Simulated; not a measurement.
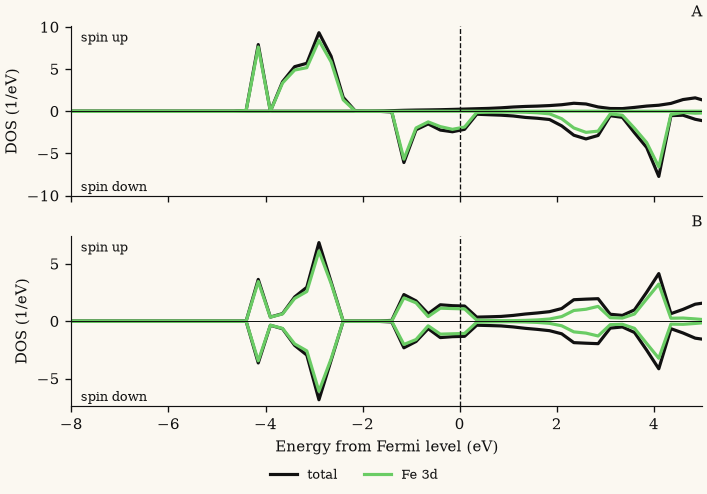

Spin-resolved densities of states of FeHF2, space group Pmn2_1, 8 atoms in the cell, in two magnetic states on the same cell (spin down negative; each from its own Fermi level). Method: DFT with r2SCAN, PAW plane waves, Ueff = 2.04 eV on Fe d, spin-polarised, 4×4×6 k mesh, 500 eV cutoff, Fermi-Dirac smearing of 0.1 eV.

> Which panel is which state: ferromagnetic and antiferromagnetic?

A is ferromagnetic (net moment 6.6 μB, local moments 6.6 μB in all, metal); B is antiferromagnetic (net moment 0.0 μB, local moments 6.5 μB in all, metal). Unequal spin channels mark a net moment; equal ones mean that moments cancel or are absent.

> Which of these states is lowest in energy?

The two lowest lie within 1 meV an atom, the ferromagnetic one lower, which is too close to call at this level.

The structure was built from a prototype or by substitution, so it need not be a known phase.

Time and hardware: of two timed runs behind this (inputs of 8 atoms), the shorter took 3.5 min of wall time and the longer 3.7 min, on one thread (processor not recorded). The program was a development build.
